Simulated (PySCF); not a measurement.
```xyz
18

C     3.4017   -0.6606    0.6306
C     2.2510   -0.6972    0.2509
C     0.8663   -0.6975   -0.1779
C     0.5742    0.3838   -1.2405
O    -0.7625    0.3836   -1.6580
C    -1.6777    0.9140   -0.7399
C    -1.9556   -0.0573    0.4079
F    -2.8851    0.5103    1.2624
Si   -0.3178   -0.4476    1.2989
H     4.4220   -0.6330    0.9655
H     0.6198   -1.6781   -0.6250
H     0.8648    1.3778   -0.8457
H     1.1834    0.1923   -2.1366
H    -2.6125    1.1174   -1.2856
H    -1.3190    1.8787   -0.3262
H    -2.3907   -0.9793   -0.0195
H    -0.3879   -1.6520    2.1738
H     0.1029    0.7530    2.0782
```

Geometry: PBE0-D3(BJ)/def2-SVP.

Theory: PySCF 2.14.0, PBE0/pcSseg-1, SCF density, gas phase, non-relativistic.

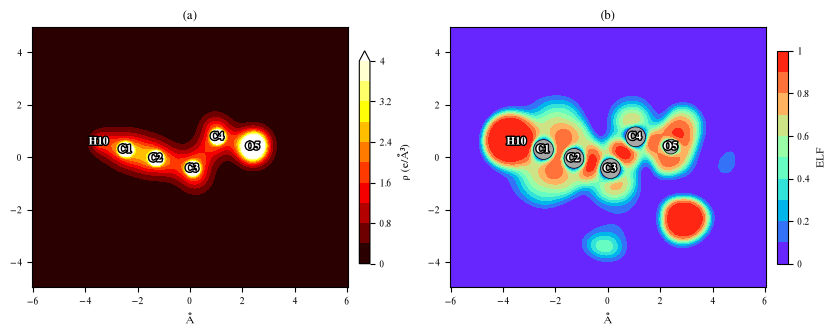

C₆H₉FOSi. (a) total electron density; (b) electron localisation function on the plane of atoms C3, C4 and O5. Grey discs cover the atomic cores in the ELF map.

Read the bonding off the picture.

- Atoms in the plane: C, O and H.
- C–C (1.21 Å): ρ at the midpoint is about 2.7 e/Å³; the ELF peaks at about 0.85 between the atoms (a short, multiple covalent bond).
- C–O (1.40 Å): ρ is about 2.1 e/Å³ halfway, with its minimum of 1.8 e/Å³ about 0.5 Å from C; the ELF peaks at about 0.90 between the atoms; a shared but strongly polarised pair.
- C–H (1.07 Å): ρ is about 2 e/Å³ halfway; the ELF climbs to about 1 towards the hydrogen, as it does in any bond to H: an ordinary covalent bond to hydrogen.
- The ELF also peaks beside O5, away from the bonds: lone-pair regions.

The PBE0/pcSseg-1 NMR shielding run behind this (18 atoms in its input) needed 46 s of wall time on one thread of Arm Neoverse V1, with a peak memory of 0.96 GiB. The host was shared, so the time is rough.
